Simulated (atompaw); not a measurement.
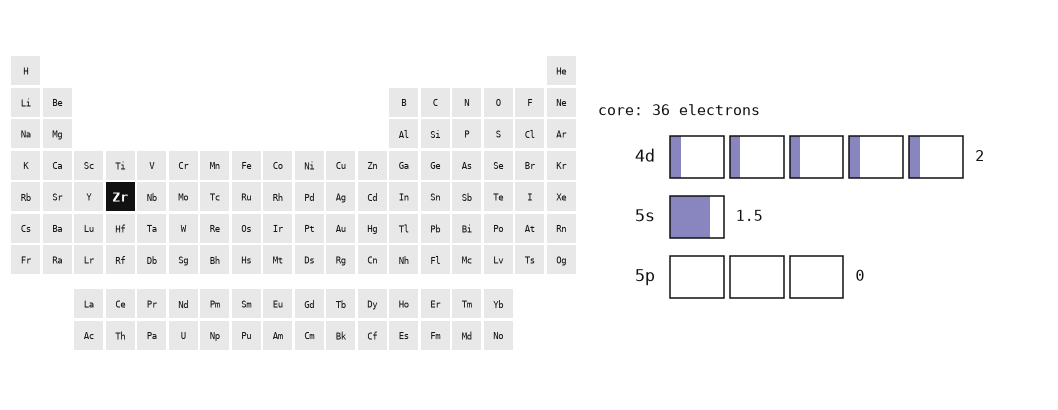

*Left, the place of zirconium in the periodic table; right, the valence shells of the reference configuration: a box for each of the 2l + 1 orbitals, shaded by the share of the shell that is filled, with the electron count at the right.*

**Pseudopotential generation, with input and output: Zr**

System: zirconium (Zr, Z = 40), core [Kr], reference valence 4d2 5s1.5 5p0 (an ion of charge +0.5), valence charge 4.
Method: PAW (atompaw) potential, PBE, scalar-relativistic, made with atompaw 4.2.0.5.

## The input
```
Zr 40
GGA-PBE scalarrelativistic loggrid 1500 logderivrange -3 5 201
5 5 4 0 0 0
5 0 1.5
5 1 0
4 2 2
0 0 0
c
c
c
c
v
c
c
c
v
c
v
2
3.00 2.30 2.90 2.80
y
-0.15
n
y
1.35
n
y
2.15
n
custom rrkj vanderbiltortho besselshape
3 1 vpsmatchnc
2.55
2.55
3.00
3.00
2.75
3.00
```

The lines that ask for output files, and the closing END, are left off the end of the input.

Hardware: 1 CPU thread, shared host.

Launched with:
```bash
atompaw < Zr.input > Zr.log
```

## Output
```
 Completed calculations for Zr (AE)

 Exchange-correlation type: GGA, Perdew-Burke-Ernzerhof

 Radial integration grid is logarithmic
 r0 =   2.1400192E-04 h =   8.5600766E-03   n =      1500 rmax =   8.0000000E+01

 Scalar relativistic calculation

 AEatom converged in  36 iterations
   nz     =  40.00
   delta  =       2.305031145700E-15

 All Electron Orbital energies:
  n  l      occupancy      energy
  1  0      2.0000000E+00 -1.3103594E+03
  2  0      2.0000000E+00 -1.8176372E+02
  3  0      2.0000000E+00 -2.9983846E+01
  4  0      2.0000000E+00 -4.2399486E+00
  5  0      1.5000000E+00 -5.2271366E-01
  2  1      6.0000000E+00 -1.6211111E+02
  3  1      6.0000000E+00 -2.3581147E+01
  4  1      6.0000000E+00 -2.6202141E+00
  5  1      0.0000000E+00 -2.7731011E-01
  3  2      1.0000000E+01 -1.3074340E+01
  4  2      2.0000000E+00 -4.8961254E-01

 Total energy
   Total                    :    -7196.85037399618705

 ---
 Completed calculations for Zr (SC)

 Exchange-correlation type: GGA, Perdew-Burke-Ernzerhof

 Radial integration grid is logarithmic
 r0 =   2.1400192E-04 h =   8.5600766E-03   n =      1500 rmax =   8.0000000E+01

 Scalar relativistic calculation

 SCatom converged in   4 iterations
   nz     =  40.00
   delta  =       1.028563656146E-16

 Valence Electron Orbital energies:
  n  l      occupancy      energy
   5  0      1.5000000E+00 -5.2271366E-01
   5  1      0.0000000E+00 -2.7731011E-01
   4  2      2.0000000E+00 -4.8961253E-01

 Total energy
   Total                    :    -7196.85037399400153
   Valence                  :     -230.36755973487016

 PAW parameters:
       lmax =            2
         rc =    3.0145451773161365
        irc =         1117
   rc_shape =    2.3118891752654460
    rc_vloc =    2.9130661495031926
    rc_core =    2.8150029809591417
   Vloc: VPS match (norm-conservation) with l= 3;e=   1.0000E+00
   Projector type: RRKJ pseudization + Vanderbilt ortho.
   Bessel compensation charge shape zeroed at   2.3119E+00

 Number of basis functions     6
 No.   n  nodes  l      Energy         Cp coeff         Occ
  1    5    4    0   -0.5227137E+00  0.8764331E+03  0.1500000E+01
  2  999    5    0   -0.1500000E+00  0.1728873E+03  0.0000000E+00
  3    5    3    1   -0.2773101E+00  0.9624440E+02  0.0000000E+00
  4  999    4    1    0.1350000E+01  0.1568050E+01  0.0000000E+00
  5    4    1    2   -0.4896125E+00  0.3560929E+01  0.2000000E+01
  6  999    2    2    0.2150000E+01 -0.3690593E-01  0.0000000E+00

 Eigenvalues of overlap operator (in the basis of projectors):
    1        2.48487769E-01
    2        1.05230105E+00
    3        2.08180662E+00
    4        6.76997799E+02
    5        1.18460689E+03
    6        2.27987305E+04

 Orbital leakage outside PAW augmentation regions
   orb  is_core?  %out_of_sphere
   1 0    T           0.00
   2 0    T           0.00
   3 0    T           0.00
   4 0    T           0.13
   5 0    F          64.60
   2 1    T           0.00
   3 1    T           0.00
   4 1    T           0.70
   5 1    F          85.19
   3 2    T           0.00
   4 2    F          19.06

 Summary of PAW energies
   Total valence energy     :   -230.36756127900941
   Smooth energy            :      7.94666736616302
   One center               :   -238.31422864517242
   Smooth kinetic           :      3.41734686296031
   Vloc energy              :     -0.73832703614987
   Smooth exch-corr         :     -2.04677848618369
   One-center xc            :   -225.58198264921120
```

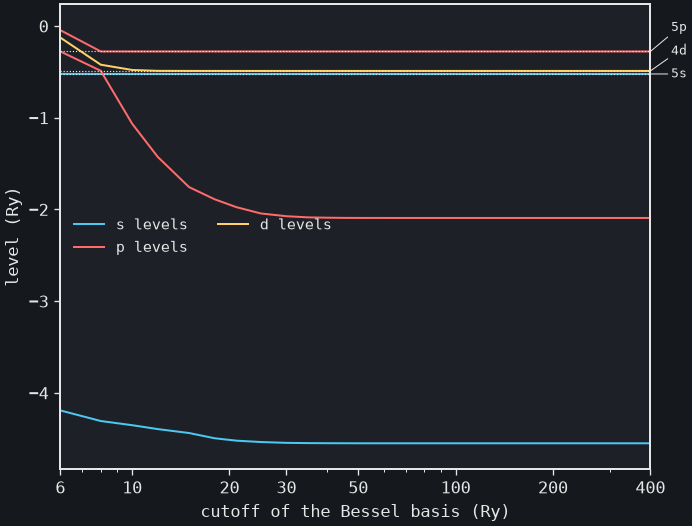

*The pseudo-atom Hamiltonian at the reference potential is diagonalised in spherical Bessel functions (20 bohr box) up to the cutoff. Curves: the lowest levels of each channel that holds a bound state. Dotted lines: the all-electron valence levels.*

- Ghost states: below the valence levels: s at -61.9 eV, p at -28.5 eV. A ghost is a state of the pseudo-atom that lies below a valence level of its channel, or is bound in a channel without one, and matches no all-electron valence level; bound levels above the valence ones can be real empty states. In Ry: s -4.55, p -2.09.
- All-electron valence levels: 5s: -0.52 Ry; 5p: -0.28 Ry; 4d: -0.49 Ry.
- Onset of the ghost: the lowest s curve lies clearly below the lowest valence level of its channel already at the lowest cutoff, 6 Ry, and ends at -4.55 Ry.

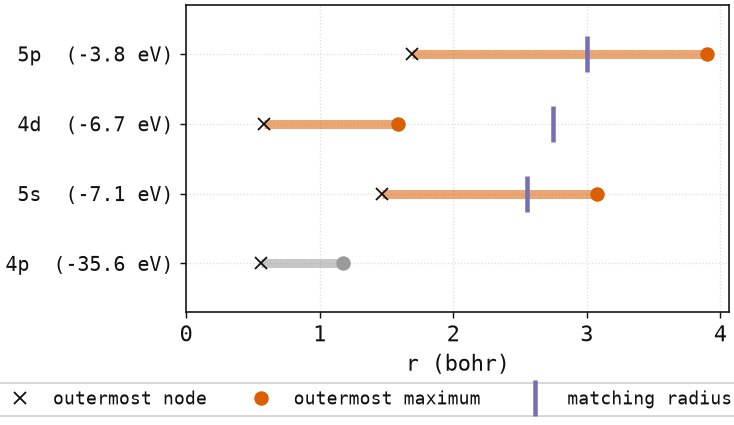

*Outer shells of the all-electron reference atom: each bar runs from the outermost node (or the nucleus) to the outermost maximum of u(r); the tick is the radius chosen for the pseudo-wave. Shells without a tick have no pseudo-wave of their own. Levels, nodes and maxima are from ld1.x, scalar-relativistic.*

- Radii against the shells: 5s: 2.55 bohr, between node and maximum; 4d: 2.75 bohr, outside the maximum; 5p: 3.00 bohr, between node and maximum.

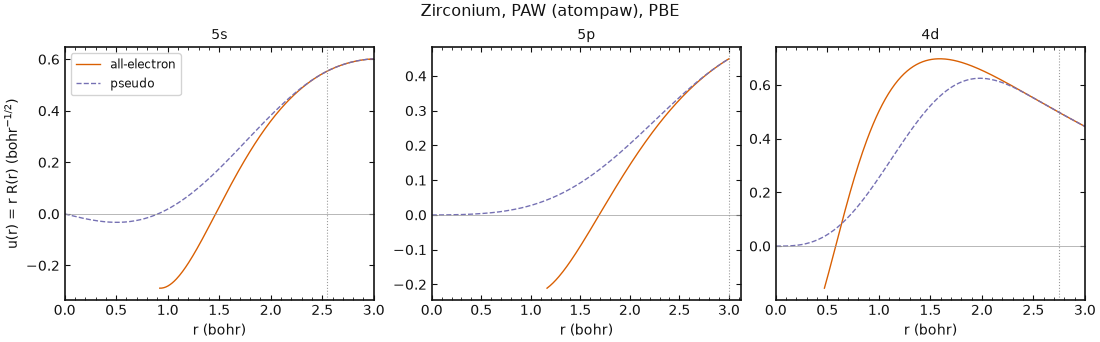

*All-electron valence functions (solid) with their pseudo partners (dashed). Dotted lines mark the matching radii. The innermost oscillations of some all-electron curves aren't drawn.*

Pseudo-waves: 5s has a node at about 0.9 bohr; 5p has no node; 4d has no node. The node in 5s is a flaw: the lowest valence state of a channel should be nodeless.

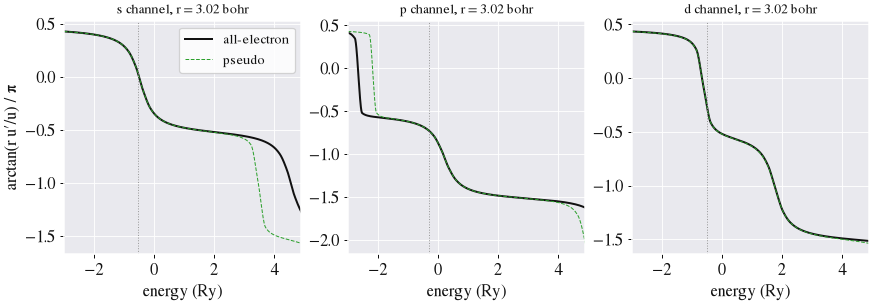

*Unwrapped phase arctan(r u′/u) in units of π against energy, all-electron (solid) and pseudo (dashed); the pseudo phase is matched to the all-electron one at the reference energy. Here u = r R(r). A near-vertical step is a level narrower than the spacing of the points behind the curves. The dotted line marks the reference energy of the channel.*

- First channel to depart above its reference energy: the s channel: its phase error passes 0.05 rad 3.4 Ry above its reference energy, against 4.3 Ry for p.
- Ghost states: Going away from the reference energies, the phases part by more than π/2 in: s at about 3.5 Ry (above its reference energy, pseudo phase lower); p at about -2.2 Ry (below its reference energy, pseudo phase higher, at the flagged ghost). Such a step is either a state that only one of the two atoms has or an ordinary level shifted in energy. The separate test gives: ghost states below the valence levels: s at -61.9 eV, p at -28.5 eV. The other bound ghosts lie below the range of the plot.
- Range over which the phases agree within 0.05 rad: s: up to about 2.8 Ry; p: between about -1.9 and 4.0 Ry; d: up to about 4.6 Ry.

## Key numbers

- outcome: generated, with a ghost state
- cutoffs needed: 12 Ry and 15 Ry (the cutoffs, on a coarse ladder, from which the occupation-weighted sum of valence levels, in a spherical-Bessel basis at the reference potential, stays within 10 and 1 mRy of its value at 400 Ry); ghost states and empty shells don't enter this sum
- ghost test: ghost states below the valence levels: s at -61.9 eV, p at -28.5 eV (spherical-Bessel basis up to 400 Ry, 20 bohr box)
- lowest eigenvalue of the overlap operator S in a Bessel basis (separate test): 0.61 (p channel)
- overlap eigenvalues printed by atompaw (projector basis): 0.248, 1.05, 2.08, 677, 1.18e+03, 2.28e+04
- share of each valence orbital outside the PAW sphere: 5s 65 %, 5p 85 %, 4d 19 %
- range over which the phases arctan(r u′/u) at the test radius agree within 0.05 rad (a looser test near the poles than one of phase shifts): s: up to about 2.8 Ry; p: between about -1.9 and 4.0 Ry; d: up to about 4.6 Ry
- valence energy, all-electron and PAW: −230.3676 and −230.3676 Ry
- wall time: 2.7 s

## Remarks

The potential has a bound ghost state, so it can't be used as it stands.
